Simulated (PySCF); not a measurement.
Geometry relaxation of CH6O2Si

CH6O2Si, computed with PBE0-D3(BJ)/def2-SVPD geometry optimisation, gas phase (PySCF 2.14.0).

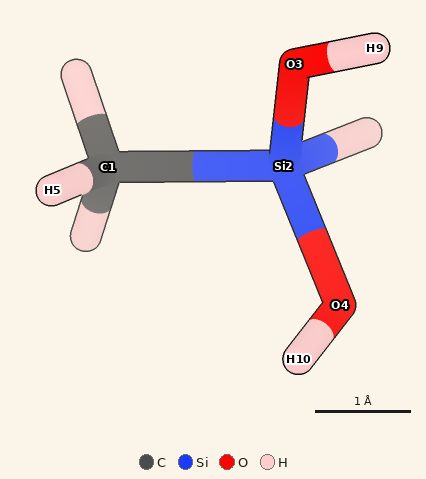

Fig. 1: The starting structure (stick view, seen at a tilt; atoms are numbered from 1 in the order of the input). Bond lengths as drawn: C–H 1.08 to 1.09 Å, C–Si 1.89 Å, H–O 0.95 Å, H–Si 1.46 Å and O–Si 1.63 Å.

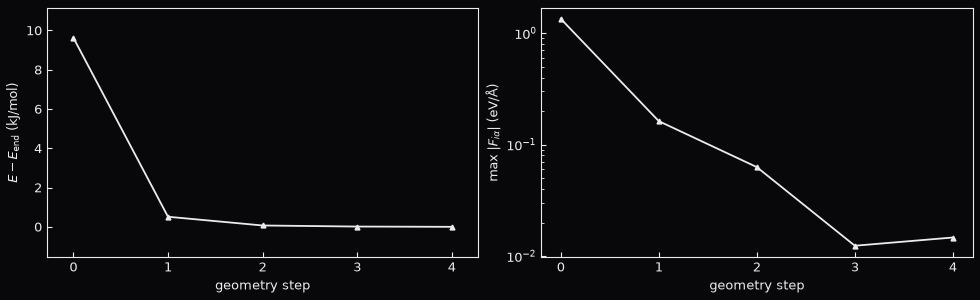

Fig. 2: Progress of the relaxation, step by step (steps are counted from 0).

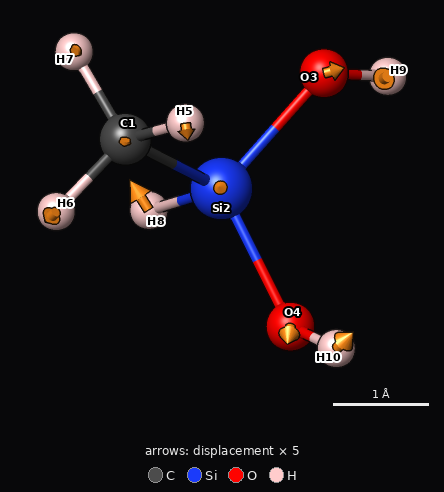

Fig. 3: The starting structure with the displacements as orange arrows, magnified 5 times (ball-and-stick view, seen at a tilt). The two geometries are laid on each other by the best rigid fit. The atom that moves furthest after the best rigid fit is H8 (0.079 Å). Largest moves by element: H 0.079 Å, O 0.056 Å, Si 0.025 Å, C 0.020 Å. Distances before and after: Si2–O3 1.632 → 1.673 Å, C1–Si2 1.891 → 1.857 Å, Si2–H8 1.455 → 1.488 Å, C1–H7 1.084 → 1.100 Å. Among the angles that change: Si2–O4–H10 121.7° → 118.2°, Si2–O3–H9 120.9° → 117.8°, O4–Si2–H8 100.2° → 102.9°. After 4 geometry steps the energy has fallen by 9.63 kJ/mol. The largest force component goes from 1.3 to 0.015 eV/Å. (Atoms are counted from 1 in the order of the input.)

The input that produced these results follows, with the program's output.

### The input
```
{"job": {"xc": "PBE0", "basis": "def2-SVPD", "d3": "d3bj", "grid": 2, "kind": "geom"}, "charge": 0, "multiplicity": 1}
C      0.277708    -0.552550     1.225697
Si    -0.376837    -0.048308    -0.475527
O     -0.847059     1.499323    -0.256549
O      0.726062    -0.195517    -1.670777
H      1.061155     0.117863     1.569024
H      0.684957    -1.558705     1.206118
H     -0.513055    -0.530818     1.967209
H     -1.446772    -0.878653    -1.007946
H     -1.182627     2.016075    -0.983831
H      1.616467     0.131290    -1.573417
```

The first line tells a small driver script what to run in PySCF; the rest is the geometry in Å.

Launch command:
```bash
OMP_NUM_THREADS=1 python <driver script> task.json out
```

### Output
```
step   0  E = -481.21104427  max force = 0.026160
step   1  E = -481.21451604  max force = 0.003162
step   2  E = -481.21468555  max force = 0.001223
step   3  E = -481.21470622  max force = 0.000242
step   4  E = -481.21471158  max force = 0.000285
optimisation converged
```

### Trajectory as extended XYZ (Å, eV, eV/Å), 5 frames, from step=0 to step=4
```
10
Properties=species:S:1:pos:R:3:forces:R:3 step=0 energy=-13094.41948
C     0.2777   -0.5525    1.2257   -0.2864   0.0694  -0.9094
Si   -0.3768   -0.0483   -0.4755    0.2724  -0.7517   1.3452
O    -0.8471    1.4993   -0.2566   -0.3163   1.1146   0.3746
O     0.7261   -0.1955   -1.6708    0.7437  -0.2340  -0.9281
H     1.0612    0.1179    1.5690    0.3234   0.3577   0.0526
H     0.6850   -1.5587    1.2061    0.1740  -0.4768  -0.0351
H    -0.5131   -0.5308    1.9672   -0.4463   0.0455   0.3265
H    -1.4468   -0.8787   -1.0079   -0.5877  -0.3688  -0.0515
H    -1.1826    2.0161   -0.9838   -0.1277   0.1188  -0.2213
H     1.6165    0.1313   -1.5734    0.2507   0.1252   0.0464
10
Properties=species:S:1:pos:R:3:forces:R:3 step=1 energy=-13094.51395
C     0.2793   -0.6273    1.2001    0.0359   0.1626   0.0841
Si   -0.3431   -0.0116   -0.4416   -0.0127  -0.0601  -0.0031
O    -0.8149    1.5789   -0.2030    0.0949  -0.1059   0.0866
O     0.8082   -0.1369   -1.6528   -0.0915  -0.0232   0.0395
H     1.0882    0.0202    1.5750   -0.0131  -0.0263  -0.0018
H     0.6647   -1.6553    1.1370   -0.0297   0.0198  -0.0798
H    -0.5260   -0.6105    1.9505   -0.0012   0.0141  -0.0389
H    -1.4900   -0.8156   -0.9460    0.0429   0.0157  -0.0783
H    -1.1869    2.0528   -0.9489   -0.0158  -0.0056  -0.0208
H     1.6752    0.2458   -1.5018   -0.0097   0.0089   0.0124
10
Properties=species:S:1:pos:R:3:forces:R:3 step=2 energy=-13094.51857
C     0.2787   -0.6179    1.2006    0.0209   0.0495   0.0629
Si   -0.3445   -0.0193   -0.4419   -0.0047  -0.0100  -0.0096
O    -0.8069    1.5692   -0.1912    0.0239  -0.0046   0.0207
O     0.8039   -0.1442   -1.6526   -0.0240  -0.0244  -0.0053
H     1.0882    0.0283    1.5745   -0.0083  -0.0113  -0.0166
H     0.6607   -1.6458    1.1292   -0.0087  -0.0125  -0.0116
H    -0.5290   -0.5995    1.9472   -0.0025  -0.0016  -0.0113
H    -1.4859   -0.8183   -0.9638    0.0171   0.0015  -0.0307
H    -1.1801    2.0474   -0.9342   -0.0142   0.0048  -0.0009
H     1.6696    0.2404   -1.4993    0.0006   0.0086   0.0024
10
Properties=species:S:1:pos:R:3:forces:R:3 step=3 energy=-13094.51913
C     0.2781   -0.6146    1.2031   -0.0002  -0.0035   0.0070
Si   -0.3435   -0.0215   -0.4426   -0.0076   0.0013   0.0037
O    -0.8023    1.5673   -0.1876    0.0079   0.0124  -0.0046
O     0.8025   -0.1495   -1.6544    0.0082  -0.0116  -0.0023
H     1.0890    0.0301    1.5742    0.0035   0.0002  -0.0079
H     0.6563   -1.6443    1.1315   -0.0040  -0.0040   0.0066
H    -0.5312   -0.5931    1.9476   -0.0020   0.0013  -0.0011
H    -1.4819   -0.8183   -0.9736    0.0014  -0.0013  -0.0050
H    -1.1801    2.0475   -0.9273   -0.0084  -0.0005   0.0076
H     1.6678    0.2369   -1.5025    0.0011   0.0057  -0.0040
10
Properties=species:S:1:pos:R:3:forces:R:3 step=4 energy=-13094.51928
C     0.2771   -0.6138    1.2041   -0.0047  -0.0147  -0.0089
Si   -0.3424   -0.0220   -0.4432   -0.0059   0.0035   0.0029
O    -0.7988    1.5675   -0.1872    0.0073   0.0073  -0.0085
O     0.8035   -0.1532   -1.6549    0.0116  -0.0044   0.0049
H     1.0902    0.0294    1.5725    0.0045   0.0009  -0.0018
H     0.6515   -1.6452    1.1351   -0.0023   0.0007   0.0071
H    -0.5326   -0.5879    1.9477    0.0001   0.0048   0.0022
H    -1.4807   -0.8176   -0.9765   -0.0019   0.0004   0.0010
H    -1.1814    2.0480   -0.9242   -0.0064  -0.0019   0.0057
H     1.6683    0.2353   -1.5049   -0.0023   0.0034  -0.0047
```

### Results in brief

```tsv
quantity	value
outcome	converged
total energy	−481.214712 hartree
dipole moment	0.78 D
point group	C1
hardware	1 CPU thread, shared host
wall time	58 s
peak memory	0.59 GiB
```

Hardware: one thread of Arm Neoverse N1. The machine was shared with other jobs.
